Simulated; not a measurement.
# Ba on Rh(111): change of the work function

Wanted: Δφ(θ) for Ba/Rh(111), starting from the fcc site.

Main program and level: unnamed code; plane-wave DFT, PBE, built-in PAW.

## 1. Set-up

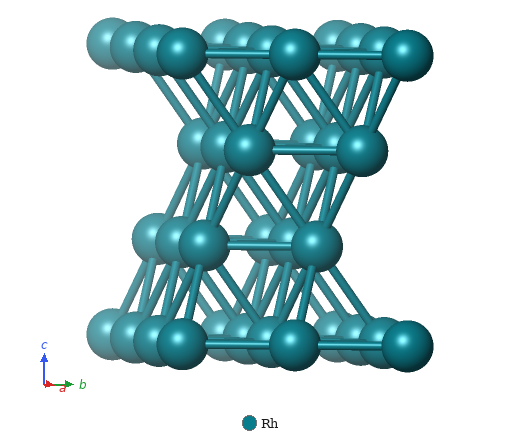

The cell as given, from the side, with the c axis up (rhodium blue). 3×2×1 cells are drawn. Some periodic images of atoms are drawn too.

The cell holds 4 atoms: 4 Rh. Its edges and angles: a = 2.687 Å, b = 2.687 Å, c = 24.582 Å, α = 90.0°, β = 90.0°, γ = 60.0°. Vacuum lies along c.

## 2. The clean slab

The bare slab comes first, as the zero from which every change is counted. The two lowest layers are held at bulk places and the upper ones relax. The dipole correction removes the false field that a one-sided slab makes across the periodic vacuum, so each face gets a flat vacuum level of its own.

Contents of input.yaml:

```yaml
crystal:
  lattice:
    - [2.6870057685, 0.0, 0.0]
    - [1.3435028843, 2.3270152556, 0.0]
    - [0.0, 0.0, 24.5817930688]
  atoms:
    - { symbol: Rh, position: [0.0, 0.0, 0.3661246344] }
    - { symbol: Rh, position: [0.3333333333, 0.3333333333, 0.4553748781] }
    - { symbol: Rh, position: [0.6666666667, 0.6666666667, 0.5446251219] }
    - { symbol: Rh, position: [0.0, 0.0, 0.6338753656] }
kpoints:
  mp_grid: { grid: [12, 12, 1] }
hamiltonian:
  xc: pbe
scf:
  occupations: { method: fermi_dirac, width: 0.1 }
  convergence: { dr2_threshold: 1.0e-08 }
efield:
  axis: 3
  dipole_correction: true
  ramp_position: 0.97
  ramp_width: 0.06
relax:
  f_tol: 0.02
  max_steps: 60
  constraints: [{ sites: [0, 1] }]
output:
  write_potential: true
  write_density: true
  volumetric_format: npy
```

Started as:

```console
$ dft run input.yaml --threads 4 --pin off --max-ram 16384MiB --backend cpu --events-out ev --progress --plain --runs-dir out
```

Numbers of over 12 decimals in the logs are rounded to 6 here.

The log of the run:

```text
Engine: dft, aarch64-unknown-linux-gnu
Pseudopotentials: kind: paw
Pseudopotential: Rh, paw, valence charge 17, recommended cutoff 420 eV (normal), Rh.paw
Functional definition: PBE
  parameter kappa = 0.804
  parameter beta = 0.066725
  exchange = pbe_x(kappa = kappa, mu = beta*pi^2/3)
  correlation = pbe_c(beta = beta)
Crystal: 4 atoms, lattice volume = 153.703 Å³
Basis set: ecut = 420 eV, 3065 PW (Γ), exchange–correlation on 36×36×360 points (8 copies of the dense FFT grid, shifted against one another)
Bands: 41, of which v1, the nominal top of the filled ones, is band 34 counted from 1 (33 counted from 0)
Symmetry: 6 space group operations
k-points: 19 of 144 (time reversal used)
Non-local potential: Rh, projectors of the file, l = 0: 3, l = 1: 2, l = 2: 2, l = 3: 1
PAW form: soft (Blöchl's): semilocal exchange-correlation on the pseudo side does not see the compensation charge
PAW one-centre angular grid: Rh, 590 points (default); XC on 64 Gauss nodes
Initial density: superposition of atomic densities (neutral atoms: chi_scale 0, normalization atom), corrected by the library's trained network
Initial wavefunctions: pseudopotential atomic-orbital guess
Functional: x = pbe(κ = 0.804, μ = 0.219515), c = pbe(β = 0.066725)
SCF iter   1: F=—  HF=-25610.048058 eV  |F-HF|=—  |Δ(HF+E_count)|=         —  Δρ=3.00e-3  dr2=7.23e-3  ethr=1.77e-3  p=-0.000 e·Å  D=-1.92e-14 V/Å  ΔV_dip=0.00 eV  dr2_dipole=1.99e-7  V_vac-E_F(+/−)=4.98/4.98 eV  ⟨swp⟩=8.3  Hψ=3723  notcnv=0  defer=3
efield: sawtooth ramp at fractional position 0.9700 (set: `efield.ramp_position`, or a place that a band, a saddle search or an elastic batch's reference lends), width 0.0600; the density the first Hamiltonian is built on has a dipole p = -0.000 e·Å; the dipole correction subtracts the counter field D = -1.92e-14 V/Å, which shifts the + side's vacuum level by +0.00 eV against the − side's; the planar-averaged density in the ramp window peaks in size at 3.7e-6 e/Å³
preconditioner: auto → LDOS  [metal: Δε(μ)=0.005 eV  Ē_g=5.586 eV  σ=0.100 eV  W_gap=0.01  n_scr=18 (ndim 8)  ℏωp=18.0 eV  f_vac=0.588  D(μ)=6.30/eV (n_scr^D=38)  β→1.0]
SCF iter   2: F=—  HF=-25610.050255 eV  |F-HF|=—  |Δ(HF+E_count)|=   2.20e-3  Δρ=1.42e-3  dr2=2.83e-3  ethr=1.06e-5  p=0.000 e·Å  D=2.16e-5 V/Å  ΔV_dip=-0.00 eV  dr2_dipole=2.84e-7  V_vac-E_F(+/−)=5.18/5.18 eV  ⟨swp⟩=3.2  Hψ=1977  notcnv=0  defer=5
SCF iter   3: F=—  HF=-25610.049790 eV  |F-HF|=—  |Δ(HF+E_count)|=   4.66e-4  Δρ=6.39e-4  dr2=1.01e-3  ethr=4.16e-6  p=0.000 e·Å  D=7.89e-6 V/Å  ΔV_dip=-0.00 eV  dr2_dipole=2.56e-8  V_vac-E_F(+/−)=5.16/5.16 eV  ⟨swp⟩=3.1  Hψ=1662  notcnv=0  defer=5
SCF iter   4: F=—  HF=-25610.049607 eV  |F-HF|=—  |Δ(HF+E_count)|=   1.82e-4  Δρ=2.42e-4  dr2=8.22e-5  ethr=1.49e-6  p=0.000 e·Å  D=4.71e-6 V/Å  ΔV_dip=-0.00 eV  dr2_dipole=6.13e-10  V_vac-E_F(+/−)=5.17/5.17 eV  ⟨swp⟩=2.0  Hψ=1119  notcnv=0  defer=5
SCF iter   5: F=—  HF=-25610.049591 eV  |F-HF|=—  |Δ(HF+E_count)|=   1.68e-5  Δρ=6.97e-5  dr2=8.06e-6  ethr=1.21e-7  p=0.000 e·Å  D=3.22e-6 V/Å  ΔV_dip=-0.00 eV  dr2_dipole=2.45e-10  V_vac-E_F(+/−)=5.17/5.17 eV  ⟨swp⟩=2.5  Hψ=1423  notcnv=0  defer=5
SCF iter   6: F=—  HF=-25610.049590 eV  |F-HF|=—  |Δ(HF+E_count)|=   6.64e-7  Δρ=1.34e-5  dr2=5.18e-7  ethr=1.18e-8  p=0.000 e·Å  D=1.21e-6 V/Å  ΔV_dip=-0.00 eV  dr2_dipole=9.29e-12  V_vac-E_F(+/−)=5.17/5.17 eV  ⟨swp⟩=2.1  Hψ=1270  notcnv=0  defer=5
SCF iter   7: F=—  HF=-25610.049590 eV  |F-HF|=—  |Δ(HF+E_count)|=   2.79e-7  Δρ=5.14e-6  dr2=1.23e-7  ethr=7.62e-10  p=0.000 e·Å  D=5.79e-7 V/Å  ΔV_dip=-0.00 eV  dr2_dipole=1.73e-12  V_vac-E_F(+/−)=5.17/5.17 eV  ⟨swp⟩=3.3  Hψ=1732  notcnv=0  defer=5
SCF iter   8: F=—  HF=-25610.049590 eV  |F-HF|=—  |Δ(HF+E_count)|=   5.12e-8  Δρ=1.84e-6  dr2=1.43e-8  ethr=1.82e-10  p=0.000 e·Å  D=2.16e-7 V/Å  ΔV_dip=-0.00 eV  dr2_dipole=2.19e-13  V_vac-E_F(+/−)=5.17/5.17 eV  ⟨swp⟩=2.2  Hψ=975  notcnv=0  defer=5
SCF iter   9: F=-25610.049590 eV  HF=-25610.049590 eV  |F-HF|=2.91e-9  |Δ(HF+E_count)|=   5.47e-9  Δρ=5.56e-7  dr2=7.73e-10  ethr=1.47e-11  p=0.000 e·Å  D=8.59e-8 V/Å  ΔV_dip=-0.00 eV  dr2_dipole=7.15e-13  V_vac-E_F(+/−)=5.17/5.17 eV  ⟨swp⟩=9.8  Hψ=5462  notcnv=0
SCF 1 converged in 9 iterations: F = -25610.049590 eV  dr2 = 7.73e-10
  greatest PAW one-centre occupation: 1.000 electrons in one spin orbital (limit 2), on the Rh atom at site 2 (counted from 0), in its partial waves of l = 0
relax step   1: F+E_penalty+E_count = -25610.04959025 eV  Δ(F+E_penalty+E_count) = +0.000e0 eV  max|allowed force component| = 3.499e-2 eV/Å  Δτ_max = 0.0000 Å  (9 SCF iters, accepted)
Initial density: handed on by an earlier stage of this run
Initial wavefunctions: those handed on with the density
iter 1 solved again at ethr=2.02e-5 eV; its pass at ethr=3.10e-3 eV (dr2=1.37e-2 eV) is discarded
SCF iter   1: F=—  HF=-25610.049956 eV  |F-HF|=—  |Δ(HF+E_count)|=         —  Δρ=1.41e-3  dr2=1.32e-2  ethr=2.02e-5  p=-0.000 e·Å  D=-1.72e-8 V/Å  ΔV_dip=0.00 eV  dr2_dipole=4.55e-3  V_vac-E_F(+/−)=5.17/5.17 eV  ⟨swp⟩=1.3  Hψ=2099  notcnv=0  defer=5
efield: sawtooth ramp at fractional position 0.9700 (set: `efield.ramp_position`, or a place that a band, a saddle search or an elastic batch's reference lends), width 0.0600; the density the first Hamiltonian is built on has a dipole p = -0.000 e·Å; the dipole correction subtracts the counter field D = -1.72e-8 V/Å, which shifts the + side's vacuum level by +0.00 eV against the − side's; the planar-averaged density in the ramp window peaks in size at 1.1e-6 e/Å³
preconditioner: auto → LDOS  [metal: Δε(μ)=0.011 eV  Ē_g=5.583 eV  σ=0.100 eV  W_gap=0.03  n_scr=18 (ndim 8)  ℏωp=18.0 eV  f_vac=0.589  D(μ)=6.28/eV (n_scr^D=38)  β→1.0]
SCF iter   2: F=—  HF=-25610.049812 eV  |F-HF|=—  |Δ(HF+E_count)|=   1.45e-4  Δρ=5.73e-4  dr2=4.48e-4  ethr=1.95e-5  p=-0.000 e·Å  D=-7.30e-5 V/Å  ΔV_dip=0.00 eV  dr2_dipole=6.02e-5  V_vac-E_F(+/−)=5.17/5.17 eV  ⟨swp⟩=1.3  Hψ=785  notcnv=0  defer=5
SCF iter   3: F=—  HF=-25610.049720 eV  |F-HF|=—  |Δ(HF+E_count)|=   9.20e-5  Δρ=3.44e-4  dr2=2.78e-4  ethr=6.58e-7  p=0.000 e·Å  D=3.36e-4 V/Å  ΔV_dip=-0.01 eV  dr2_dipole=5.68e-5  V_vac-E_F(+/−)=5.16/5.17 eV  ⟨swp⟩=3.8  Hψ=1937  notcnv=0  defer=5
SCF iter   4: F=—  HF=-25610.049680 eV  |F-HF|=—  |Δ(HF+E_count)|=   4.00e-5  Δρ=4.06e-5  dr2=4.97e-6  ethr=4.09e-7  p=0.000 e·Å  D=1.14e-4 V/Å  ΔV_dip=-0.00 eV  dr2_dipole=1.06e-8  V_vac-E_F(+/−)=5.17/5.17 eV  ⟨swp⟩=2.0  Hψ=1120  notcnv=0  defer=5
SCF iter   5: F=—  HF=-25610.049673 eV  |F-HF|=—  |Δ(HF+E_count)|=   6.23e-6  Δρ=1.60e-5  dr2=7.23e-7  ethr=7.30e-9  p=0.000 e·Å  D=1.16e-4 V/Å  ΔV_dip=-0.00 eV  dr2_dipole=1.40e-8  V_vac-E_F(+/−)=5.17/5.17 eV  ⟨swp⟩=3.6  Hψ=1778  notcnv=0  defer=5
SCF iter   6: F=—  HF=-25610.049674 eV  |F-HF|=—  |Δ(HF+E_count)|=   4.90e-7  Δρ=5.88e-6  dr2=1.11e-7  ethr=1.06e-9  p=0.000 e·Å  D=1.19e-4 V/Å  ΔV_dip=-0.00 eV  dr2_dipole=8.70e-9  V_vac-E_F(+/−)=5.17/5.17 eV  ⟨swp⟩=2.1  Hψ=1053  notcnv=0  defer=5
SCF iter   7: F=-25610.049674 eV  HF=-25610.049674 eV  |F-HF|=3.74e-8  |Δ(HF+E_count)|=   1.26e-7  Δρ=1.67e-6  dr2=5.94e-9  ethr=1.47e-11  p=0.000 e·Å  D=1.18e-4 V/Å  ΔV_dip=-0.00 eV  dr2_dipole=2.05e-11  V_vac-E_F(+/−)=5.17/5.17 eV  ⟨swp⟩=8.8  Hψ=6148  notcnv=0
SCF 2 converged in 7 iterations: F = -25610.049674 eV  dr2 = 5.94e-9
relax step   2: F+E_penalty+E_count = -25610.04967410 eV  Δ(F+E_penalty+E_count) = -8.384e-5 eV  max|allowed force component| = 2.244e-2 eV/Å  Δτ_max = 0.0127 Å  (7 SCF iters, accepted)
SCF iter   1: F=—  HF=-25610.049763 eV  |F-HF|=—  |Δ(HF+E_count)|=         —  Δρ=5.17e-4  dr2=1.81e-3  ethr=2.64e-5  p=0.000 e·Å  D=1.18e-4 V/Å  ΔV_dip=-0.00 eV  dr2_dipole=6.21e-4  V_vac-E_F(+/−)=5.17/5.17 eV  ⟨swp⟩=2.1  Hψ=1238  notcnv=0  defer=5
efield: sawtooth ramp at fractional position 0.9700 (set: `efield.ramp_position`, or a place that a band, a saddle search or an elastic batch's reference lends), width 0.0600; the density the first Hamiltonian is built on has a dipole p = 0.000 e·Å; the dipole correction subtracts the counter field D = 1.18e-4 V/Å, which shifts the + side's vacuum level by -0.00 eV against the − side's; the planar-averaged density in the ramp window peaks in size at 9.0e-7 e/Å³
preconditioner: auto → LDOS  [metal: Δε(μ)=0.011 eV  Ē_g=5.578 eV  σ=0.100 eV  W_gap=0.03  n_scr=18 (ndim 8)  ℏωp=18.0 eV  f_vac=0.589  D(μ)=6.28/eV (n_scr^D=38)  β→1.0]
SCF iter   2: F=—  HF=-25610.049743 eV  |F-HF|=—  |Δ(HF+E_count)|=   2.08e-5  Δρ=1.96e-4  dr2=5.12e-5  ethr=2.66e-6  p=0.000 e·Å  D=1.57e-4 V/Å  ΔV_dip=-0.00 eV  dr2_dipole=7.88e-6  V_vac-E_F(+/−)=5.17/5.17 eV  ⟨swp⟩=1.2  Hψ=936  notcnv=0  defer=5
SCF iter   3: F=—  HF=-25610.049729 eV  |F-HF|=—  |Δ(HF+E_count)|=   1.37e-5  Δρ=1.13e-4  dr2=3.33e-5  ethr=7.53e-8  p=0.000 e·Å  D=2.72e-6 V/Å  ΔV_dip=-0.00 eV  dr2_dipole=7.51e-6  V_vac-E_F(+/−)=5.17/5.17 eV  ⟨swp⟩=3.4  Hψ=1737  notcnv=0  defer=5
SCF iter   4: F=—  HF=-25610.049724 eV  |F-HF|=—  |Δ(HF+E_count)|=   4.52e-6  Δρ=1.39e-5  dr2=6.45e-7  ethr=4.89e-8  p=0.000 e·Å  D=7.60e-5 V/Å  ΔV_dip=-0.00 eV  dr2_dipole=1.24e-8  V_vac-E_F(+/−)=5.17/5.17 eV  ⟨swp⟩=2.0  Hψ=1111  notcnv=0  defer=5
SCF iter   5: F=—  HF=-25610.049722 eV  |F-HF|=—  |Δ(HF+E_count)|=   2.95e-6  Δρ=5.64e-6  dr2=9.33e-8  ethr=9.48e-10  p=0.000 e·Å  D=7.48e-5 V/Å  ΔV_dip=-0.00 eV  dr2_dipole=3.73e-9  V_vac-E_F(+/−)=5.17/5.17 eV  ⟨swp⟩=3.6  Hψ=1645  notcnv=0  defer=5
SCF iter   6: F=—  HF=-25610.049722 eV  |F-HF|=—  |Δ(HF+E_count)|=   1.30e-7  Δρ=1.95e-6  dr2=1.17e-8  ethr=1.37e-10  p=0.000 e·Å  D=7.30e-5 V/Å  ΔV_dip=-0.00 eV  dr2_dipole=7.61e-10  V_vac-E_F(+/−)=5.17/5.17 eV  ⟨swp⟩=2.2  Hψ=1093  notcnv=0  defer=5
SCF iter   7: F=-25610.049722 eV  HF=-25610.049722 eV  |F-HF|=9.63e-9  |Δ(HF+E_count)|=   1.96e-8  Δρ=6.17e-7  dr2=1.05e-9  ethr=1.47e-11  p=0.000 e·Å  D=7.30e-5 V/Å  ΔV_dip=-0.00 eV  dr2_dipole=6.42e-13  V_vac-E_F(+/−)=5.17/5.17 eV  ⟨swp⟩=9.8  Hψ=5444  notcnv=0
SCF 3 converged in 7 iterations: F = -25610.049722 eV  dr2 = 1.05e-9
relax step   3: F+E_penalty+E_count = -25610.04972167 eV  Δ(F+E_penalty+E_count) = -4.757e-5 eV  max|allowed force component| = 3.975e-4 eV/Å  Δτ_max = 0.0047 Å  (7 SCF iters, accepted)
NSCF: frozen V_eff on 19 k-points
the band table was solved once a step of the walk had ended and its energy, with any forces and stress, was formed, with the checks that follow a solve (3909 applications of the Hamiltonian). They found nothing against the state; the energy, forces and stress were not computed again (output.eigenvalues in the input reference)
WARN: The output density's exchange-correlation potential varies sharply where the density is thin. Do not read a vacuum level from v_tot or v_xc, or from such a field of the output density. On a cell that repeats whose density bears no net charge and no dipole along the vacuum's axis use v_es (v_loc + v_h of the components); under efield.dipole_correction with no amplitude use v_es + v_field, which holds any externa [...]
SCF converged after 7 iterations
Free energy (F): -25610.049722 eV
Harris-Foulkes:  -25610.049722 eV  (|F-HF|=9.63e-9)
Internal energy: -25609.837670 eV  (E = F + TS)
E sigma→0 (E₀):  -25609.943696 eV
Entropy (-TS):   -0.212052 eV (-53.013 meV/atom)
Fermi energy:    4.706112 eV
Dipole field:    D = 0.000072 V/Å  (p = 0.000061 e·Å, saw-weighted, corrected)
Work function:   Φ+ = 5.1674 eV   Φ− = 5.1692 eV
Levels:          The Fermi level and band energies are counted from a zero that moves with the ramp; work functions are not
--- Per-component energies (eV) ---
  E_band       = -1526.571688
  E_kinetic    = 2290.090185
  E_local      = -122491.003598  (includes V_loc(G=0)·N_el)
  E_nonlocal   = 1421.302643
  E_hartree    = 59724.727791
  E_xc         = -884.908045
  E_vxc        = -1110.509521  (∫ρ·V_xc dr)
  E_paw        = -14348.611587  (= ΣΔE_a)
  E_vpaw       = -1085.912723  (= ΣTr[D̂ρ^β])
  E_aug_tail   = 0.003404  (compensation charges beyond the density's cutoff)
  E_efield     = 0.000000  (sawtooth field / dipole correction)
  E_vefield    = 0.000014  (∫n·V_field dr)
  E_ewald      = 48678.561538
  E_smearing   = -0.212052  (= −TS)
  E_closure    = -0.000000  (closes the sum)
  Σ components = -25610.049722   (vs F -25610.049722, Δ=0.00e0)
--- Forces (eV/Å), atoms counted from 1 ---
  atom   1  Rh    -0.00000000     0.00000000     0.03097946
  atom   2  Rh    -0.00000000    -0.00000000    -0.03084720
  atom   3  Rh    -0.00000000     0.00000000    -0.00039750
  atom   4  Rh     0.00000000    -0.00000000     0.00027289
  max |Σ_I F_I| component: 7.64e-6 eV/Å
--- Band table (eV; the first three rows and the last of 19) ---
  k-point 0: bands = [... 30 lower, 2.7526, 3.6994, 3.6994, 3.9980, 3.9980, 4.7099, 4.7099, 4.8205, ... 3 higher]
  k-point 1: bands = [... 30 lower, 2.5536, 3.5756, 3.5774, 3.8488, 4.0260, 4.1381, 4.5315, 4.7073, ... 3 higher]
  k-point 2: bands = [... 30 lower, 2.9651, 3.0842, 3.3252, 3.5013, 3.8110, 4.0323, 4.6964, 5.0882, ... 3 higher]
  k-point 18: bands = [... 30 lower, 3.6443, 3.6486, 4.5244, 4.8653, 4.9521, 4.9529, 11.6585, 11.8523, ... 3 higher]
--- Relaxed structure (3 steps of the walk, 3 accepted, 0 SCFs on fresh bases) ---
  F+E_penalty+E_count = -25610.04972167 eV   max|allowed force component| = 3.975e-4 eV/Å
  atoms:
    - { symbol: Rh, position: [0.0, 0.0, 0.3661246344] }
    - { symbol: Rh, position: [0.333333, 0.333333, 0.455375] }
    - { symbol: Rh, position: [0.666667, 0.666667, 0.544472] }
    - { symbol: Rh, position: [0, 0, 0.633551] }
```

Wall time 9.5 s (4 threads of Arm Neoverse V1, shared host); peak memory 0.46 GiB.

Step by step:

```tsv
step	energy less that of the first step (eV)	largest force component (eV/Å)
1	0.0000	0.0350
2	-0.0001	0.0224
3	-0.0001	0.0004
```

The run keeps the 6 symmetry operations that it works with, so distortions that break them were not tested.

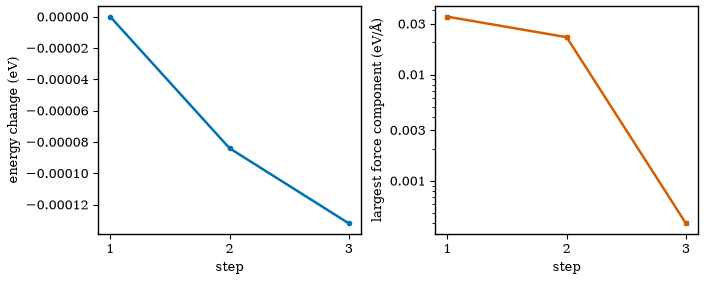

Energy and largest force along the relaxation.

The relaxed structure:

```xyz
4
Lattice="2.6870 0.0000 0.0000 1.3435 2.3270 0.0000 0.0000 0.0000 24.5818" Properties=species:S:1:pos:R:3
Rh    0.0000    0.0000    9.0000
Rh    1.3435    0.7757   11.1939
Rh    2.6870    1.5513   13.3841
Rh    0.0000    0.0000   15.5738
```

This step gave:

| Property | Result |
| --- | --- |
| energy at zero smearing | -25609.9437 eV |
| work function, upper face | 5.167 eV |
| dipole along the normal | 6.10e-5 e·Å |

Running mean over 2.194 Å of the planar mean; the ramp of the sawtooth is left out. Table of electron's electrostatic potential energy less the Fermi level by z:

```tsv
z (Å)	electron's electrostatic potential energy less the Fermi level (eV)
4	5.17
5	5.16
6	5.10
7	4.16
8	-5.57
9	-12.7
10	-13.1
11	-13.2
12	-13.3
13	-13.3
14	-13.2
15	-13.0
16	-11.5
17	0.143
18	4.85
19	5.14
20	5.17
21	5.17
```

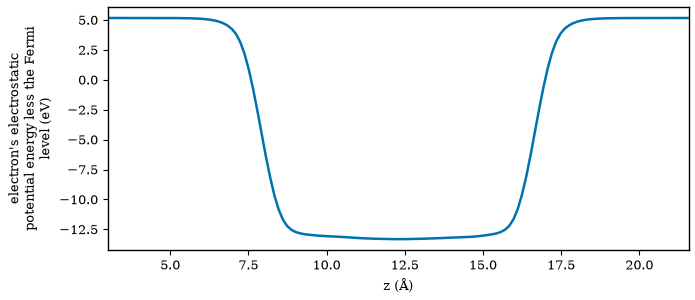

Electron's electrostatic potential energy less the Fermi level against z.

The relaxation took 3 steps and lowered the energy by 1.3e-4 eV; the largest force on the free atoms ends at 4.0e-4 eV/Å.

The work function of the upper face is 5.17 eV.

[end of part 1 of 3]

[Logs are printed without paths, hosts, clocks, repeated set-up lines and the standing remarks that a program may print on its own settings, such as how far it seeks lower states.]

[Hosts, paths, dates, database ids (printed as entryN), source tags and the programs' standing remarks are cut or masked in the printed files.]

[Maps of the electrostatic potential energy from the program leave out the sawtooth potential of an applied field or a dipole correction, so their vacuum need not be flat; planar profiles and work functions include it.]
